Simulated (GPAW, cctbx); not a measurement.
# TiPd₃: does the functional change the density? PBE, LDA and r²SCAN

TiPd₃ (space group Pm3̄m, No. 221), with a = 3.925 Å. The same cell was run with PBE, LDA and r²SCAN in GPAW, and the bars show how far three structure factors of the conventional cell lie from those by PBE. The geometry is the one relaxed with PBE. Core electrons are frozen as in free atoms, for r²SCAN as in those by PBE.

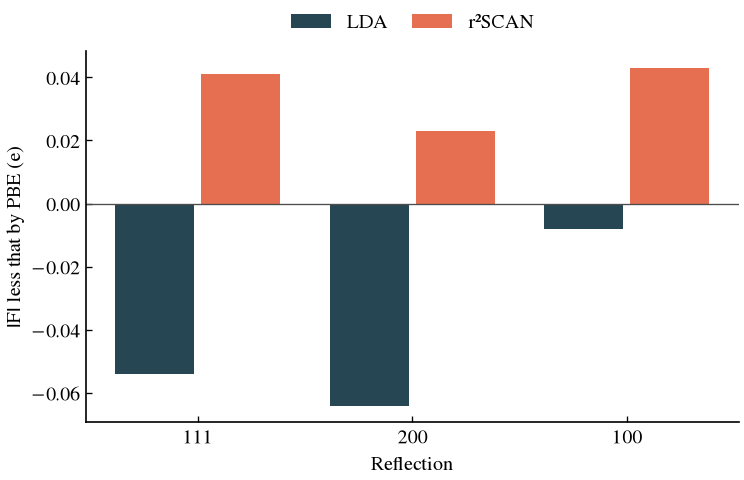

| functional | F(111) (e) | F(200) (e) | F(100) (e) |
| --- | --- | --- | --- |
| PBE | 122.324 | 115.556 | 22.927 |
| LDA | 122.270 | 115.492 | 22.919 |
| r²SCAN | 122.365 | 115.579 | 22.970 |

The largest difference is −0.064 e, by LDA on 200. For comparison, bonding itself changes |F| of 200 by −0.785 e with PBE, so the choice of functional is a small correction to it. The structure is taken as given: this run doesn't tell whether it is the form that the compound takes at room conditions.

Unless a measurement is named, the values are calculated.

What the underlying runs cost (TiPd3), on shared hosts:

| program | run | level | atoms | k-mesh | cutoff | hardware | runs | wall time |
| --- | --- | --- | --- | --- | --- | --- | --- | --- |
| GPAW | SCF and density | PBE | 4 | 6×6×6 | 450 eV | 4 MPI ranks of Arm Neoverse N1 | 1 | 19 s |
| cctbx | structure factors | – | – | – | – | 1 thread of Arm Neoverse N1 | 3 | 0.4 to 0.48 s each |
| GPAW | SCF and density | LDA | 4 | 6×6×6 | 450 eV | 4 MPI ranks of Arm Neoverse N1 | 1 | 20 s |
| GPAW | SCF and density | r2SCAN | 4 | 6×6×6 | 450 eV | 4 MPI ranks of Arm Neoverse N1 | 1 | 48 s |

Each time is that of one step. Some steps read the files of earlier runs, which need not all be listed here.
